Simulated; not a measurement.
# Where the states of liquid aqueous ZnCl₂ at 298 K lie

Liquid aqueous ZnCl₂ at 298 K. The cell, 333 atoms, is a snapshot of molecular dynamics with a classical force field. Computed with PBE (a plane-wave cutoff of 420 eV and the Γ point alone). The curves show what each element contributes.

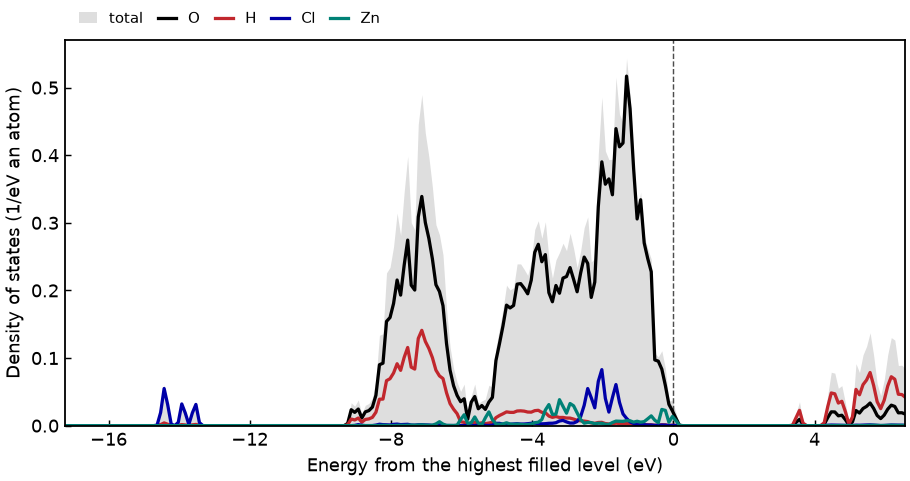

Filled and empty levels are 3.6 eV apart. Only the Γ point was run; other k-points may narrow this a little. The uppermost 1.5 eV of filled states are almost all O p. Above the gap the curves fall short of the total, since atomic orbitals describe the empty states only in part. From −14.5 to −13.4 eV lie the Cl s states, 2 electrons an atom. The lone peak at 3.6 eV is a single level: the Γ point catches only the bottom of that band, and more k-points would fill the empty stretch above it. Gaps from PBE are as a rule too small. This cell is one sample of the disorder; single levels at the edges of the gap, and with them its width, differ from sample to sample.

Cost of the run (SCF and DOS, PBE, Zn2H218Cl4O109, 333 atoms, k-mesh 1×1×1, cutoff 420 eV): 12 s of wall time on 1 × NVIDIA H100 80GB HBM3 with 6 threads of AMD EPYC 7R13 (Zen 3), shared host.
